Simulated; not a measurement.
Input of the run:

```
crystal:
  lattice:
    - [5.6158302701, 0.0, 0.0]
    - [-2.8079151351, 4.8634516772, 0.0]
    - [0.0, 0.0, 6.9352340358]
  atoms:
    - { symbol: Na, position: [0.0, 0.0, 0.5] }
    - { symbol: Sr, position: [0.3333333333, 0.6666666667, 0.8231739178] }
    - { symbol: Sr, position: [0.6666666667, 0.3333333333, 0.1768260822] }
    - { symbol: Sn, position: [0.3333333333, 0.6666666667, 0.3368187681] }
    - { symbol: Sn, position: [0.6666666667, 0.3333333333, 0.6631812319] }
    - { symbol: Sn, position: [0.0, 0.0, 0.0] }
basis:
  ecutwfc: 420
kpoints:
  mp_grid: { grid: [12, 12, 6] }
  band_path:
    path:
      - [[0.0, 0.0, 0.0], [0.5, 0.0, 0.0], [0.33333333, 0.33333333, 0.0], [0.0, 0.0, 0.0], [0.0, 0.0, 0.5], [0.5, 0.0, 0.5], [0.33333333, 0.33333333, 0.5], [0.0, 0.0, 0.5]]
      - [[0.5, 0.0, 0.5], [0.5, 0.0, 0.0]]
      - [[0.33333333, 0.33333333, 0.5], [0.33333333, 0.33333333, 0.0]]
    npoints: 14
hamiltonian:
  xc: pbe
scf:
  occupations: { method: gaussian, width: 0.1 }
  n_extra_bands: 15
output:
  forces: true
  stress: true
  eigenvalues: true
  populations: true
  dos: { projected: true, de: 0.02, nscf_kmesh: { grid: [15, 15, 8] } }
  bader: true
  write_density: true
  write_potential: true
  elf: true
  volumetric_format: npy
```

Launched with:
```bash
dft run input.yaml --threads 1 --pin off --max-ram 2560MiB --backend cpu --events-out ev --progress --plain --runs-dir out
```

What will the band structure and density of states look like? The path is Γ–M–K–Γ–A–L–H–A|L–M|H–K.

A metal: bands cross the Fermi level along this path. At L the nearest levels lie 1.10 eV below and 0.47 eV above the Fermi level. The density of states at the Fermi level is about 3 per eV and cell (mean within 0.25 eV), or 0.5 per atom. By projected weight, the states within 0.3 eV of the Fermi level are Sn almost alone.

The structure is an invented one, so it need not be a known or stable phase.

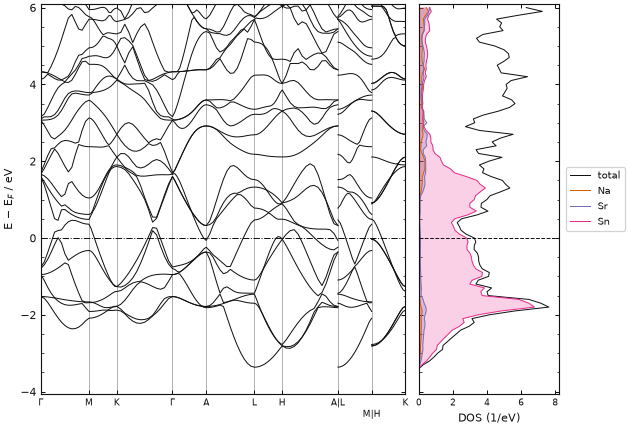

Band structure and density of states. Energies are counted from the Fermi level. The partial curves are projected on Löwdin-orthogonalised atomic shells; they sum to less than the total at higher energies, where shells without a projector contribute.

Run time: the PBE single point behind this (6 atoms in its input) took 4 min of wall time on one thread of Arm Neoverse V1, with a peak memory of 1.3 GiB. The host was shared with other jobs. The program was a development build.
